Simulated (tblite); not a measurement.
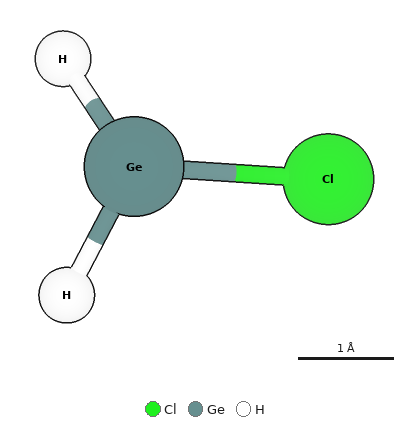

Figure 1. The starting structure (ball-and-stick view, seen at a tilt). Sticks mark near contacts.

**Run report: GeH2Cl, geometry relaxation**

The run: geometry relaxation of GeH2Cl, multiplicity 2, SMILES [Cl][GeH2]. Method and program: GFN2-xTB geometry optimisation, gas phase (tblite 0.8.0).

It belongs to a series of runs on one base structure; here: X = H replaced by Cl.

## Input
```
{"job": {"kind": "relax", "xc": "GFN2-xTB", "basis": "xTB"}, "charge": 0, "multiplicity": 2}
Cl     1.920400    -0.096900    -0.108600
Ge    -0.190300     0.011500     0.412000
H     -0.917300    -1.224600    -0.163100
H     -0.802500     1.314800    -0.163100
```

The first line tells a small driver script what to run in tblite; the rest is the geometry in Å.

Launch command:
```bash
OMP_NUM_THREADS=1 python <driver script> task.json out
```

## Output
```
step      E/eV     max force
  0    -203.93346    1.355
  1    -203.96834    1.094
  2    -204.04250    0.429
  3    -204.04894    0.365
  4    -204.05822    0.250
  5    -204.06383    0.210
  6    -204.06897    0.258
  7    -204.07184    0.240
  8    -204.07395    0.137
  9    -204.07474    0.032
 10    -204.07481    0.022
 11    -204.07484    0.020
 12    -204.07489    0.024
 13    -204.07495    0.025
 14    -204.07499    0.016
 15    -204.07500    0.006
```

## Trajectory as extended XYZ (Å, eV, eV/Å), 16 frames, from step=0 to step=15
```
4
Properties=species:S:1:pos:R:3:forces:R:3 step=0 energy=-203.93346
Cl    1.9204   -0.0969   -0.1086   -0.5510   0.0330  -0.1520
Ge   -0.1903    0.0115    0.4120    0.6840   0.0030   1.1700
H    -0.9173   -1.2246   -0.1631   -0.0860  -0.1130  -0.5180
H    -0.8025    1.3148   -0.1631   -0.0470   0.0770  -0.5010
4
Properties=species:S:1:pos:R:3:forces:R:3 step=1 energy=-203.96834
Cl    1.9125   -0.0964   -0.1108   -0.4380   0.0280  -0.1540
Ge   -0.1805    0.0115    0.4287    0.4580  -0.0040   0.9930
H    -0.9185   -1.2262   -0.1705   -0.0220  -0.0280  -0.4240
H    -0.8032    1.3159   -0.1703    0.0020   0.0050  -0.4150
4
Properties=species:S:1:pos:R:3:forces:R:3 step=2 energy=-204.04250
Cl    1.8793   -0.0943   -0.1224   -0.0070   0.0080  -0.1570
Ge   -0.1454    0.0112    0.5039   -0.3080  -0.0040   0.2980
H    -0.9204   -1.2285   -0.2026    0.1630   0.1870  -0.0650
H    -0.8032    1.3165   -0.2017    0.1520  -0.1910  -0.0760
4
Properties=species:S:1:pos:R:3:forces:R:3 step=3 energy=-204.04894
Cl    1.8738   -0.0939   -0.1267   -0.0010   0.0080  -0.1280
Ge   -0.1445    0.0111    0.5207   -0.3320  -0.0030   0.1520
H    -0.9182   -1.2261   -0.2088    0.1730   0.1960  -0.0060
H    -0.8009    1.3136   -0.2080    0.1600  -0.2000  -0.0180
4
Properties=species:S:1:pos:R:3:forces:R:3 step=4 energy=-204.05822
Cl    1.8656   -0.0930   -0.1359   -0.0830   0.0110  -0.0450
Ge   -0.1513    0.0109    0.5477   -0.2260  -0.0030  -0.0810
H    -0.9107   -1.2177   -0.2176    0.1600   0.1800   0.0670
H    -0.7935    1.3045   -0.2171    0.1500  -0.1880   0.0590
4
Properties=species:S:1:pos:R:3:forces:R:3 step=5 energy=-204.06383
Cl    1.8605   -0.0923   -0.1420   -0.1750   0.0140   0.0180
Ge   -0.1618    0.0107    0.5596   -0.0730  -0.0020  -0.1760
H    -0.9027   -1.2087   -0.2202    0.1260   0.1410   0.0800
H    -0.7858    1.2951   -0.2202    0.1210  -0.1530   0.0770
4
Properties=species:S:1:pos:R:3:forces:R:3 step=6 energy=-204.06897
Cl    1.8536   -0.0915   -0.1470   -0.2490   0.0160   0.0670
Ge   -0.1752    0.0106    0.5636    0.1070   0.0010  -0.1750
H    -0.8922   -1.1970   -0.2195    0.0690   0.0690   0.0520
H    -0.7759    1.2827   -0.2200    0.0730  -0.0870   0.0560
4
Properties=species:S:1:pos:R:3:forces:R:3 step=7 energy=-204.07184
Cl    1.8460   -0.0908   -0.1483   -0.2300   0.0140   0.0680
Ge   -0.1817    0.0105    0.5611    0.1700   0.0040  -0.1030
H    -0.8850   -1.1891   -0.2175    0.0250   0.0100   0.0130
H    -0.7690    1.2741   -0.2181    0.0360  -0.0280   0.0210
4
Properties=species:S:1:pos:R:3:forces:R:3 step=8 energy=-204.07395
Cl    1.8362   -0.0900   -0.1478   -0.1320   0.0090   0.0370
Ge   -0.1822    0.0106    0.5577    0.1240   0.0040  -0.0170
H    -0.8799   -1.1838   -0.2161   -0.0030  -0.0300  -0.0130
H    -0.7638    1.2681   -0.2167    0.0110   0.0160  -0.0060
4
Properties=species:S:1:pos:R:3:forces:R:3 step=9 energy=-204.07474
Cl    1.8296   -0.0896   -0.1469   -0.0290   0.0040   0.0020
Ge   -0.1787    0.0107    0.5571    0.0220   0.0030   0.0150
H    -0.8785   -1.1830   -0.2163   -0.0010  -0.0300  -0.0100
H    -0.7621    1.2667   -0.2168    0.0090   0.0230  -0.0070
4
Properties=species:S:1:pos:R:3:forces:R:3 step=10 energy=-204.07481
Cl    1.8284   -0.0895   -0.1468   -0.0070   0.0030  -0.0050
Ge   -0.1773    0.0107    0.5581   -0.0100   0.0010   0.0060
H    -0.8788   -1.1838   -0.2169    0.0050  -0.0210  -0.0010
H    -0.7621    1.2673   -0.2173    0.0130   0.0160   0.0000
4
Properties=species:S:1:pos:R:3:forces:R:3 step=11 energy=-204.07484
Cl    1.8281   -0.0894   -0.1469   -0.0040   0.0030  -0.0050
Ge   -0.1772    0.0107    0.5586   -0.0160   0.0000   0.0000
H    -0.8788   -1.1843   -0.2171    0.0060  -0.0170   0.0030
H    -0.7619    1.2677   -0.2175    0.0140   0.0140   0.0020
4
Properties=species:S:1:pos:R:3:forces:R:3 step=12 energy=-204.07489
Cl    1.8270   -0.0891   -0.1473    0.0010   0.0030  -0.0040
Ge   -0.1775    0.0108    0.5596   -0.0220  -0.0020  -0.0100
H    -0.8784   -1.1858   -0.2174    0.0080  -0.0080   0.0080
H    -0.7608    1.2688   -0.2177    0.0130   0.0080   0.0060
4
Properties=species:S:1:pos:R:3:forces:R:3 step=13 energy=-204.07495
Cl    1.8255   -0.0886   -0.1478    0.0030   0.0020  -0.0020
Ge   -0.1786    0.0108    0.5601   -0.0200  -0.0050  -0.0150
H    -0.8776   -1.1879   -0.2174    0.0080   0.0000   0.0110
H    -0.7590    1.2704   -0.2177    0.0090   0.0030   0.0070
4
Properties=species:S:1:pos:R:3:forces:R:3 step=14 energy=-204.07499
Cl    1.8241   -0.0882   -0.1482    0.0030   0.0010   0.0000
Ge   -0.1802    0.0108    0.5597   -0.0100  -0.0070  -0.0110
H    -0.8766   -1.1898   -0.2170    0.0040   0.0050   0.0080
H    -0.7571    1.2720   -0.2174    0.0030   0.0000   0.0030
4
Properties=species:S:1:pos:R:3:forces:R:3 step=15 energy=-204.07500
Cl    1.8238   -0.0880   -0.1482    0.0010   0.0010   0.0000
Ge   -0.1810    0.0107    0.5590   -0.0020  -0.0050  -0.0030
H    -0.8762   -1.1903   -0.2166    0.0010   0.0030   0.0030
H    -0.7564    1.2724   -0.2171    0.0000   0.0010   0.0000
```

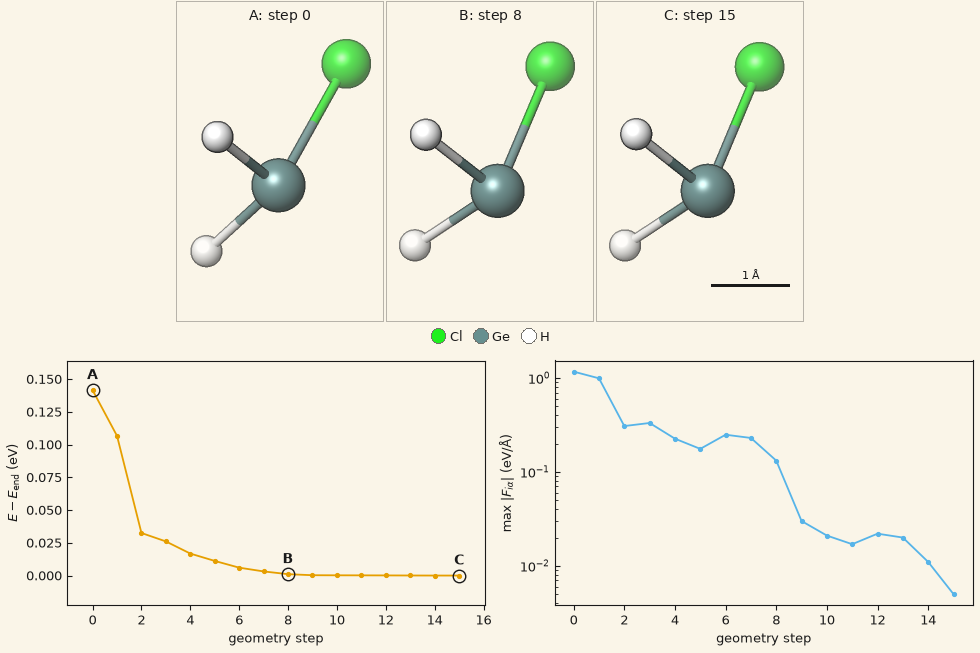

Figure 2. Frames of the relaxation (ball-and-stick view, seen at a tilt) above the curves, on which the letters mark them (steps are counted from 0).

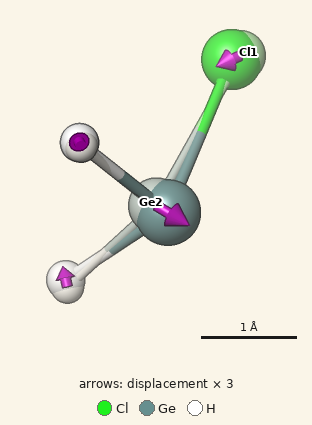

Figure 3. Start (faint) and end (solid) with the displacements as pink arrows, magnified 3 times (ball-and-stick view, seen at a tilt). The two geometries are laid on each other by the best rigid fit. Over 15 geometry steps the energy falls by 0.142 eV. The largest force component goes from 1.2 to 0.005 eV/Å. Ge2 moves most after the best rigid fit: 0.15 Å. By element the largest moves are Ge 0.15 Å, Cl 0.10 Å, H 0.08 Å. Distances before and after: Cl1–Ge2 2.177 → 2.128 Å, Ge2–H3 1.545 → 1.590 Å. Among the angles that change: H3–Ge2–H4 110.4° → 101.7°, Cl1–Ge2–H4 109.6° → 102.5°, Cl1–Ge2–H3 109.1° → 102.4°. (Atoms are counted from 1 in the order of the input.)

## Summary

- outcome: converged
- total energy: −204.0750 eV
- hardware: 1 CPU thread, shared host
- peak memory: 0.18 GiB

Cost: the GFN2-xTB geometry optimisation behind this (4 atoms in its input) took 0.03 s of wall time on one thread of Arm Neoverse V2. The machine was shared with other jobs, which can slow a run.
